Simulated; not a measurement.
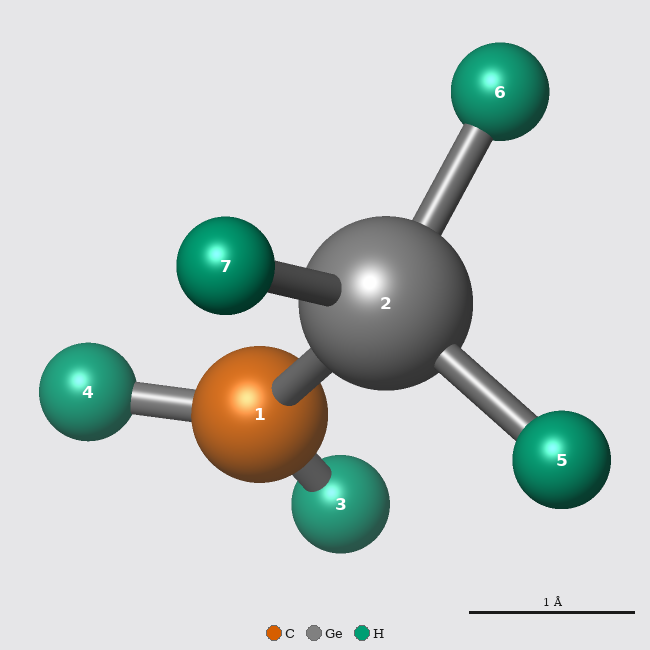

Source: calculation with the program.

Orthographic view with a scale bar. State: neutral, doublet. Geometry: atoms displaced at random (about 0.04 Å) from a stationary point of PBE0-D4.

Write Cartesian coordinates in Å in the frame of the picture: x to the right, y up, z towards the viewer, origin at the mean of the atomic positions.

```xyz
7
CH5Ge
C   -0.47  -0.41  -0.98
Ge   0.30   0.27   0.61
H    0.02  -0.96  -1.63
H   -1.52  -0.27  -1.15
H    1.37  -0.69   1.14
H    0.99   1.56   0.32
H   -0.68   0.50   1.70
```

Run time: the PBE-D4/def2-TZVPP run behind this (7 atoms in its input) took 1.4 s (wall time) on 4 threads (processor not recorded). The program was a development build.
